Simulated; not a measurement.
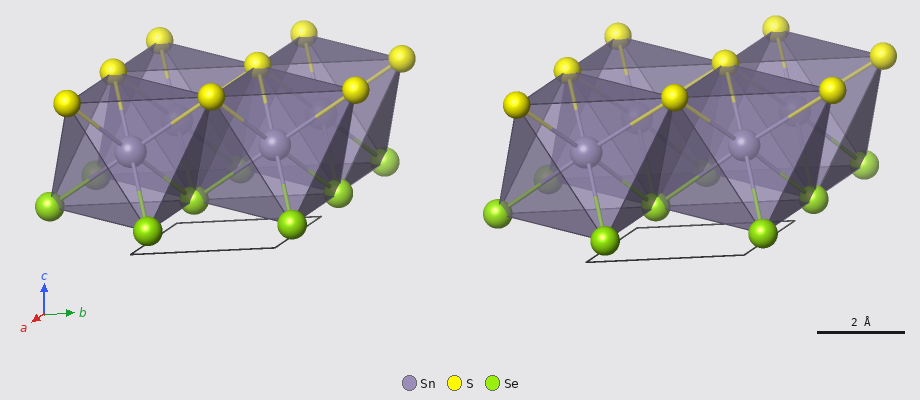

Two geometries of a slab of composition SnSeS (coarse preliminary run), drawn at one scale. One is the start of a relaxation, the other its converged end. The picture is a polyhedral view of the cell of the calculation, outlined in the plane, without the vacuum, seen slightly off an axis.

These are results of DFT PBE+D3(BJ), scalar-relativistic, plane waves, PAW, not measurements. Set-up: plane-wave cutoff 420 eV; k-point mesh 6 × 6 × 1; occupations gaussian; smearing width 0.1 eV; no spin polarisation; cell and atoms relaxed; force threshold 0.05 eV/Å; at most 80 steps.

**Which geometry has the lower energy?**

The right one is the relaxed one. Over 5 accepted moves (6 points after the start) the energy falls by 1.276 eV per cell of the calculation. Largest force component: 4.4 eV/Å at the start, 0.0083 eV/Å at the end. The SCF was repeated once at an unchanged geometry on a basis and grid sized afresh for the cell, which shifted the energy by 4.6 meV per cell of the calculation at most. The Se atom moves most relative to the cell and the layer's centre: 0.11 Å along the normal (−c). Largest moves by element: Se 0.11 Å, S 0.06 Å, Sn 0.05 Å. In the plane the drawn cell goes a 3.423 → 3.747 Å (+9.5 %), b 3.423 → 3.747 Å (+9.5 %). Among the contacts that change: Se–Sn 2.452 → 2.702 Å, S–Sn 2.452 → 2.612 Å. Bond angles that change, for instance: Sn–S–Sn 88.5° → 91.7°, S–Sn–S 88.5° → 91.7°, S–Sn–Se 180.0° → 177.3°. The run took roughly 40 core-seconds on a shared host.
